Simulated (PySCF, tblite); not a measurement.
# C₃H₁₀BrClSi₃: geometry, infrared bands and NMR shifts

What infrared bands and NMR shifts should C₃H₁₀BrClSi₃ (`C=C(C)[Si@@H](Cl)[SiH2][SiH2]Br`) show?

The runs use tblite 0.8.0 and PySCF 2.14.0, with density-fitted response routines of our own; the level of theory stands in each step. All values are computed, except where a source is named. Atoms count from 0, in the outputs and in this text.

### Step 1. Starting geometry

18 atoms, charge 0, multiplicity 1; geometry from: force field or distance geometry start.

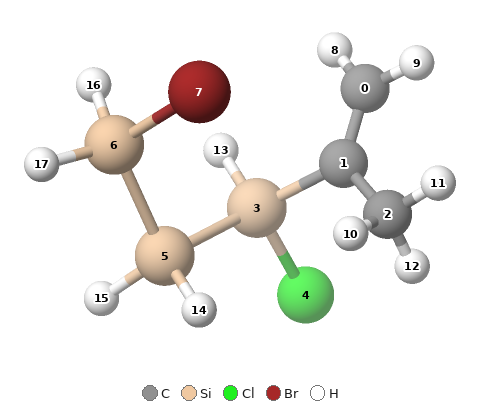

As it starts; carbon grey, silicon light orange, chlorine green, bromine red, hydrogen white, atoms numbered.

### Step 2. Relaxing the molecule with GFN2-xTB

What the job is given:

```
{"job": {"kind": "relax", "xc": "GFN2-xTB", "basis": "xTB"}, "charge": 0, "multiplicity": 1}
C     -1.303200     0.674400     2.130600
C     -1.218700    -0.042500     0.991400
C     -2.210800     0.105800    -0.106900
Si     0.153900    -1.273500     0.728700
Cl    -0.834500    -3.074600     0.652100
Si     1.381500    -0.888900    -1.147100
Si     2.494100     1.062000    -0.668100
Br     1.118600     2.794400    -0.691600
H     -0.603000     0.580200     2.956500
H     -2.121300     1.393000     2.279200
H     -1.744600     0.449900    -1.035500
H     -2.992200     0.845800     0.145100
H     -2.744800    -0.831800    -0.302600
H      1.033000    -1.338000     1.936500
H      0.531300    -0.742200    -2.361400
H      2.359400    -1.990400    -1.378000
H      3.135100     0.983300     0.678100
H      3.557600     1.299500    -1.672200
```

On the command line:

```bash
$ OMP_NUM_THREADS=1 python probes_run.py task.json out
```

The driver reads the jobs from task.json and runs them one after another.

Standard output:

```text
step      E/eV     max force
  0    -690.61648    1.698
  1    -690.69091    1.074
  2    -690.72522    0.354
  3    -690.74095    0.360
  4    -690.77304    0.354
  5    -690.79293    0.304
  6    -690.80639    0.226
  7    -690.81321    0.165
  8    -690.81828    0.153
  9    -690.82227    0.149
 10    -690.82597    0.125
 11    -690.82882    0.116
 12    -690.83129    0.119
 13    -690.83361    0.132
 14    -690.83576    0.129
 15    -690.83733    0.078
 16    -690.83826    0.068
 17    -690.83893    0.081
 18    -690.83968    0.080
 19    -690.84050    0.080
 20    -690.84126    0.071
 21    -690.84191    0.063
 22    -690.84258    0.070
 23    -690.84339    0.076
 24    -690.84433    0.075
 25    -690.84525    0.069
 26    -690.84604    0.066
 27    -690.84671    0.060
 28    -690.84728    0.057
 29    -690.84771    0.042
 30    -690.84803    0.046
 31    -690.84839    0.057
 32    -690.84886    0.073
 33    -690.84945    0.072
 34    -690.85003    0.059
 35    -690.85054    0.059
 36    -690.85102    0.074
 37    -690.85150    0.074
 38    -690.85188    0.051
 39    -690.85210    0.038
 40    -690.85226    0.038
 41    -690.85247    0.055
 42    -690.85276    0.058
 43    -690.85307    0.046
 44    -690.85335    0.032
 45    -690.85357    0.040
 46    -690.85377    0.054
 47    -690.85399    0.044
 48    -690.85421    0.037
 49    -690.85442    0.036
 50    -690.85469    0.058
 51    -690.85506    0.079
 52    -690.85550    0.072
 53    -690.85591    0.042
 54    -690.85622    0.033
 55    -690.85642    0.030
 56    -690.85656    0.026
 57    -690.85666    0.022
 58    -690.85674    0.020
 59    -690.85681    0.023
 60    -690.85689    0.026
 61    -690.85698    0.026
 62    -690.85713    0.042
 63    -690.85737    0.057
 64    -690.85768    0.054
 65    -690.85793    0.033
 66    -690.85806    0.024
 67    -690.85814    0.024
 68    -690.85825    0.032
 69    -690.85844    0.048
 70    -690.85876    0.057
 71    -690.85920    0.052
 72    -690.85969    0.057
 73    -690.86022    0.060
 74    -690.86075    0.054
 75    -690.86126    0.063
 76    -690.86167    0.056
 77    -690.86195    0.032
 78    -690.86214    0.036
 79    -690.86229    0.046
 80    -690.86246    0.041
 81    -690.86271    0.027
 82    -690.86284    0.022
 83    -690.86296    0.024
 84    -690.86305    0.023
 85    -690.86313    0.025
 86    -690.86320    0.019
 87    -690.86326    0.018
 88    -690.86332    0.019
 89    -690.86338    0.021
 90    -690.86346    0.023
 91    -690.86354    0.023
 92    -690.86362    0.024
 93    -690.86367    0.017
 94    -690.86372    0.014
 95    -690.86377    0.020
 96    -690.86383    0.025
 97    -690.86390    0.029
 98    -690.86397    0.024
 99    -690.86403    0.015
100    -690.86407    0.011
101    -690.86410    0.014
102    -690.86412    0.017
103    -690.86416    0.018
104    -690.86420    0.018
105    -690.86426    0.025
106    -690.86435    0.026
107    -690.86446    0.028
108    -690.86460    0.030
109    -690.86474    0.030
110    -690.86487    0.029
111    -690.86503    0.027
112    -690.86523    0.036
113    -690.86545    0.036
114    -690.86560    0.022
115    -690.86567    0.016
116    -690.86571    0.014
117    -690.86575    0.018
118    -690.86581    0.028
119    -690.86588    0.027
120    -690.86594    0.017
121    -690.86597    0.015
122    -690.86599    0.011
123    -690.86601    0.013
124    -690.86602    0.009
```

The steps of the relaxation: (not every step is listed)

```csv
step,energy from step 0 (eV),largest force (eV/Å)
0,0.0000,1.6975
1,-0.0744,1.0740
2,-0.1087,0.3545
3,-0.1245,0.3597
4,-0.1566,0.3539
5,-0.1764,0.3045
6,-0.1899,0.2260
7,-0.1967,0.1654
8,-0.2018,0.1533
19,-0.2240,0.0801
30,-0.2315,0.0462
41,-0.2360,0.0552
52,-0.2390,0.0720
63,-0.2409,0.0571
74,-0.2443,0.0542
85,-0.2466,0.0246
96,-0.2473,0.0249
107,-0.2480,0.0277
118,-0.2493,0.0284
119,-0.2494,0.0269
120,-0.2495,0.0167
121,-0.2495,0.0147
122,-0.2495,0.0108
123,-0.2495,0.0131
124,-0.2495,0.0088
```

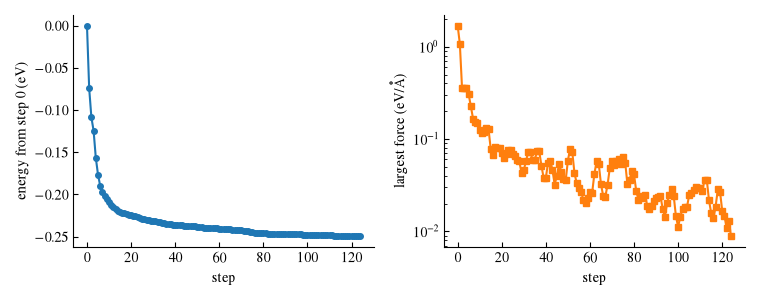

Energy and largest force along the relaxation.

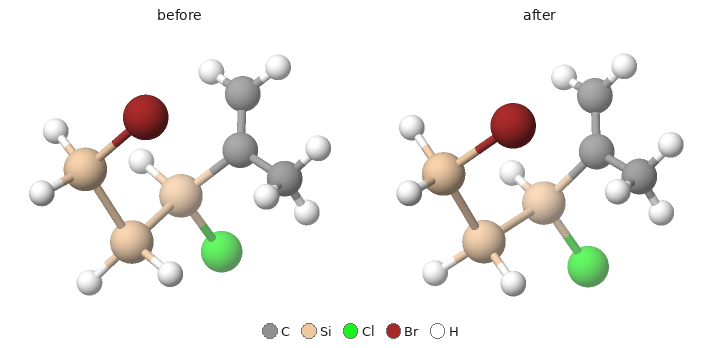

Before and after, at one scale.

Distances of close pairs at the start and the end, largest changes first:

```csv
bond,before (Å),after (Å),change (Å)
Si3–Si5,2.275,2.330,+0.055
Si6–H16,1.493,1.461,-0.032
C1–Si3,1.862,1.893,+0.031
Si3–H13,1.495,1.468,-0.027
Si6–Br7,2.212,2.238,+0.026
Si5–Si6,2.296,2.320,+0.024
C0–C1,1.349,1.327,-0.022
Si6–H17,1.482,1.461,-0.021
```

The final coordinates are the input of the step that follows.

### Step 3. Vibrational analysis with GFN2-xTB

What the job is given:

```
{"job": {"kind": "ir", "xc": "GFN2-xTB", "basis": "xTB"}, "charge": 0, "multiplicity": 1}
C     -1.210371     0.673789     2.140607
C     -1.225322    -0.064152     1.038233
C     -2.175522     0.227772    -0.083925
Si    -0.011426    -1.493569     0.778400
Cl    -1.067340    -3.179467     0.334586
Si     1.465972    -0.997997    -0.953704
Si     2.449393     1.096294    -0.778539
Br     0.854196     2.666280    -0.771190
H     -0.521937     0.482306     2.946941
H     -1.884457     1.504077     2.280346
H     -1.630716     0.610060    -0.947188
H     -2.907093     0.976709     0.208509
H     -2.697268    -0.678118    -0.389715
H      0.677144    -1.767306     2.046104
H      0.826296    -1.063073    -2.278373
H      2.592952    -1.939952    -1.042413
H      3.151728     1.383310     0.470580
H      3.305010     1.569354    -1.864234
```

Standard output:

```text
mode    cm-1     km/mol
  1      10.1      3.89
  2      25.6      1.07
  3      43.1      1.25
  4      61.7      3.57
  5      63.1      1.97
  6     102.2      3.16
  7     112.5      0.45
  8     122.1      3.89
  9     136.7      4.00
 10     277.4      8.53
 11     321.2     21.49
 12     339.1     17.62
 13     366.4      3.42
 14     386.2      3.72
 15     392.6     10.88
 16     430.1     13.01
 17     483.1     16.40
 18     507.9     74.93
 19     547.1     51.41
 20     578.4    894.48
 21     614.9     24.15
 22     622.9    137.54
 23     644.4     42.54
 24     666.1     23.42
 25     681.9     15.70
 26     707.9    535.14
 27     800.6    213.50
 28     819.2    206.93
 29     910.1     30.60
 30     962.6      9.18
 31    1012.9      9.05
 32    1042.2      2.19
 33    1211.8      0.35
 34    1402.6     15.74
 35    1421.0      1.37
 36    1477.3      9.05
 37    1479.7      3.49
 38    1677.7      4.59
 39    2164.3     19.68
 40    2174.2    229.28
 41    2180.8    403.28
 42    2253.8    357.77
 43    2275.8    175.36
 44    3000.4     27.62
 45    3015.0     19.92
 46    3043.3     11.71
 47    3085.4     16.78
 48    3109.5     27.34
```

Which atoms move in the most intense modes:

```csv
cm⁻¹,km/mol,atoms
578,894.5,"H13 39 %, H15 36 %"
708,535.1,"H16 39 %, H17 37 %"
801,213.5,"H17 27 %, H16 26 %, H14 23 %, H15 20 %"
819,206.9,"H14 26 %, H15 26 %, H16 22 %, H17 21 %"
2174,229.3,H15 90 %
2181,403.3,"H13 64 %, H14 27 %"
2254,357.8,"H16 55 %, H17 40 %"
2276,175.4,"H17 57 %, H16 41 %"
```

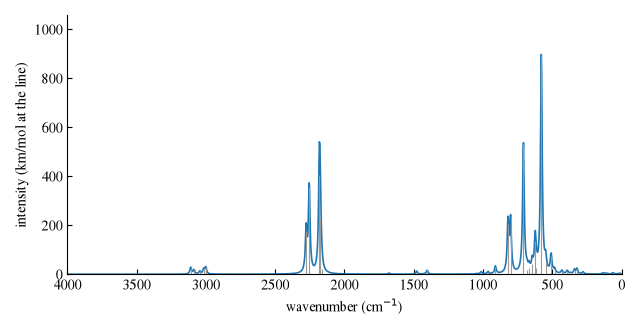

The infrared spectrum from these modes, unscaled. Lines are broadened to a width of 14 cm⁻¹ (Lorentzian).

### Step 4. Nuclear shieldings: PBE0/pcSseg-1

Same as in step 3 but for these lines:

```diff
@@ -1,2 +1,2 @@
-{"job": {"kind": "ir", "xc": "GFN2-xTB", "basis": "xTB"}, "charge": 0, "multiplicity": 1}
+{"job": {"kind": "nmr", "xc": "PBE0", "basis": "pcSseg-1"}, "charge": 0, "multiplicity": 1}
 C     -1.210371     0.673789     2.140607
```

Level: GIAO PBE0/pcSseg-1 NMR shielding, non-relativistic, gas phase.

Standard output:

```text
coarse grid: 73144 points
cycle   1  E = -4021.8879088724  dE = -6.541e-01  |g| = 7.819e-01  |ddm| = 3.961e+00
cycle   2  E = -4021.8806350949  dE =  7.274e-03  |g| = 5.433e-01  |ddm| = 1.057e+00
cycle   3  E = -4021.9387084867  dE = -5.807e-02  |g| = 1.569e-01  |ddm| = 7.710e-01
cycle   4  E = -4021.9454675097  dE = -6.759e-03  |g| = 3.219e-02  |ddm| = 2.043e-01
cycle   5  E = -4021.9455863685  dE = -1.189e-04  |g| = 1.142e-02  |ddm| = 3.539e-02
cycle   6  E = -4021.9456181436  dE = -3.178e-05  |g| = 3.238e-03  |ddm| = 1.244e-02
cycle   7  E = -4021.9456204599  dE = -2.316e-06  |g| = 6.980e-04  |ddm| = 3.456e-03
final grid: 147944 points
cycle   8  E = -4021.9455638910  dE = -4.613e-08  |g| = 8.590e-04  |ddm| = 2.950e-03
cycle   9  E = -4021.9455637365  dE =  1.545e-07  |g| = 1.203e-03  |ddm| = 2.125e-03
cycle  10  E = -4021.9455640428  dE = -3.063e-07  |g| = 1.786e-04  |ddm| = 1.170e-03
cycle  11  E = -4021.9455640508  dE = -8.033e-09  |g| = 1.926e-05  |ddm| = 1.876e-04
cycle  12  E = -4021.9455640509  dE = -7.276e-11  |g| = 4.286e-06  |ddm| = 2.490e-05
converged SCF energy = -4021.9455640509

GIAO shielding tensors (ppm)
atom      isotropic    diamagn.    paramagn.     s11        s22        s33       span
  0 C       50.371     252.435    -202.064    -62.395     65.227    148.281    210.676
  1 C       33.538     265.215    -231.677    -81.989     12.484    170.119    252.108
  2 C      161.299     247.798     -86.500    146.218    155.072    182.606     36.388
  3 Si     354.397     879.518    -525.121    322.711    342.993    397.487     74.776
  4 Cl     981.529    1148.266    -166.737    911.438    998.974   1034.176    122.738
  5 Si     470.034     881.247    -411.213    455.916    468.641    485.544     29.627
  6 Si     384.707     878.155    -493.448    326.671    382.371    445.080    118.409
  7 Br    2871.428    3127.511    -256.083   2749.053   2888.160   2977.073    228.020
  8 H       25.838      31.600      -5.762     21.710     25.183     30.621      8.911
  9 H       25.624      31.016      -5.392     21.583     25.713     29.577      7.994
 10 H       29.509      31.827      -2.318     25.644     28.731     34.154      8.511
 11 H       29.826      30.444      -0.618     26.797     27.304     35.377      8.580
 12 H       29.348      29.607      -0.259     24.222     29.942     33.879      9.657
 13 H       26.018      29.709      -3.690     22.328     25.075     30.652      8.324
 14 H       27.948      29.797      -1.850     25.214     26.010     32.618      7.404
 15 H       28.209      28.941      -0.733     24.044     26.009     34.573     10.529
 16 H       26.364      28.410      -2.047     21.974     24.699     32.418     10.444
 17 H       26.183      27.268      -1.085     20.686     24.729     33.135     12.449
```

It took 1.9 min on 1 thread of Arm Neoverse N1, shared host; peak memory 1.2 GiB.

Shifts follow as δ = σ(reference) − σ, with reference shieldings (ppm) from runs at the same level and on the same kind of geometry: 1H TMS 31.72, 13C TMS 186.9, 29Si TMS 349.2, 35Cl HCl 950, 79Br HBr 2622. The references are single molecules in the gas phase. Atoms listed in one row are averaged.

```csv
atoms,environment,σ (ppm),δ (ppm),δ scaled to CDCl3
C1,fully substituted alkene carbon,33.5,153.4,147.8
C0,terminal =CH2 carbon,50.4,136.6,131.4
C2,allylic methyl carbon,161.3,25.6,23.1
H9,hydrogen on a terminal =CH2 carbon,25.62,6.09,5.85
H8,hydrogen on a terminal =CH2 carbon,25.84,5.88,5.65
H13,"hydrogen on a silicon bonded to C, Cl, Si",26.02,5.70,–
H17,"hydrogen on a silicon bonded to Br, Si",26.18,5.53,–
H16,"hydrogen on a silicon bonded to Br, Si",26.36,5.35,–
H14,hydrogen on a silicon bonded to 2 Si,27.95,3.77,–
H15,hydrogen on a silicon bonded to 2 Si,28.21,3.51,–
"H10, H11, H12",hydrogen on an allylic methyl carbon,29.56,2.16,2.14
Si3,"silicon bonded to C, Cl, Si, H",354.4,-5.2,–
Si6,"silicon bonded to Br, Si, 2 H",384.7,-35.5,–
Si5,"silicon bonded to 2 Si, 2 H",470.0,-120.9,–
Cl4,chlorine bonded to Si,982,-32,–
Br7,bromine bonded to Si,2871,-249,–
```

The scaled column applies a straight-line fit of computed shieldings to shifts measured in CDCl3, with any fitted terms for Cl, Br or S neighbours (root-mean-square error 0.16 ppm for H, 1.9 ppm for C).

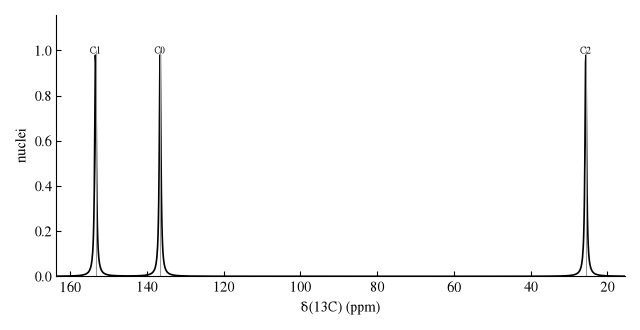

13C lines at the computed shifts, without couplings. Lines are broadened to a width of 0.51 ppm (Lorentzian).

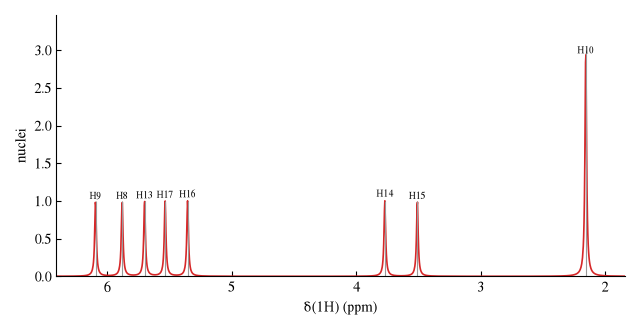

1H lines at the computed shifts, without couplings. Lines are broadened to a width of 0.02 ppm (Lorentzian).

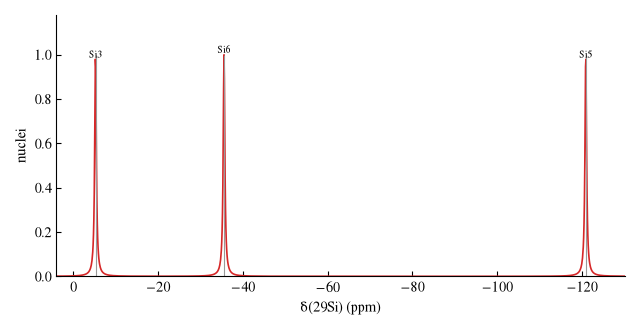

29Si lines at the computed shifts, without couplings. Lines are broadened to a width of 0.46 ppm (Lorentzian).

Charges from the same density, by scheme (e):

```csv
atoms,Mulliken,IAO,Hirshfeld,ESP fit
C0,-0.06,-0.29,-0.09,-0.54
C1,-0.60,-0.24,-0.08,0.23
C2,-0.18,-0.42,-0.12,-0.41
Si3,0.63,0.67,0.28,0.04
Cl4,-0.31,-0.31,-0.12,-0.14
Si5,-0.06,0.11,0.14,0.25
Si6,0.47,0.44,0.24,0.14
Br7,-0.38,-0.28,-0.12,-0.18
```

Hirshfeld charges:

C0 -0.09; C1 -0.08; C2 -0.12; Si3 0.28; Cl4 -0.12; Si5 0.14; Si6 0.24; Br7 -0.12; H8 0.04; H9 0.05; H10 0.03; H11 0.05; H12 0.04; H13 -0.07; H14 -0.06; H15 -0.07; H16 -0.07; H17 -0.07

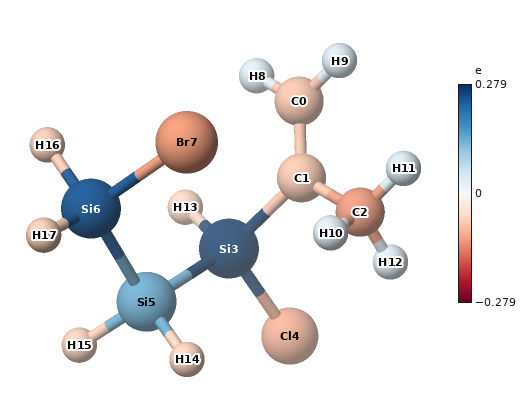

Hirshfeld charges, as colours on the atoms.

Mayer bond orders: C0–C1 1.97, C1–C2 1.04, C1–Si3 0.85, Si3–Cl4 0.97, Si3–Si5 0.88, Si5–Si6 0.87, Si6–Br7 0.88.

### Step 5. Results

```
                                                              quantity                                               value
                             strongest single infrared mode (GFN2-xTB)                                578 cm⁻¹, 894 km/mol
                                          zero-point energy (GFN2-xTB)                                       71.1 kcal/mol
                                13C shifts against TMS (PBE0/pcSseg-1)                              153.4, 136.6, 25.6 ppm
1H shifts against TMS (PBE0/pcSseg-1, means over atoms taken as alike)  6.09, 5.88, 5.70, 5.53, 5.35, 3.77, 3.51, 2.16 ppm
                               29Si shifts against TMS (PBE0/pcSseg-1)                             -5.2, -35.5, -120.9 ppm
                               35Cl shifts against HCl (PBE0/pcSseg-1)                                             -32 ppm
                               79Br shifts against HBr (PBE0/pcSseg-1)                                            -249 ppm
```

The optimisation took 124 steps and gained 0.250 eV; among the close pairs (by a distance rule), Si3–Si5 changed most, from 2.275 to 2.330 Å. No mode is imaginary among the 48: a minimum at this level. The strongest single mode, at 578 cm⁻¹, moves mainly H13 and H15. GFN2-xTB is a fitted tight-binding method: band positions and strengths are rough. Its intensities can rank the bands wrongly. The most deshielded carbon is C1 (fully substituted alkene carbon), at 153.4 ppm: an sp2 carbon of a C=C bond. At PBE0/pcSseg-1: The largest span, 252 ppm, is at C1, where the paramagnetic term is -232 ppm. Spin-orbit coupling is left out, which matters for shieldings and couplings at and beside the heavy atoms.
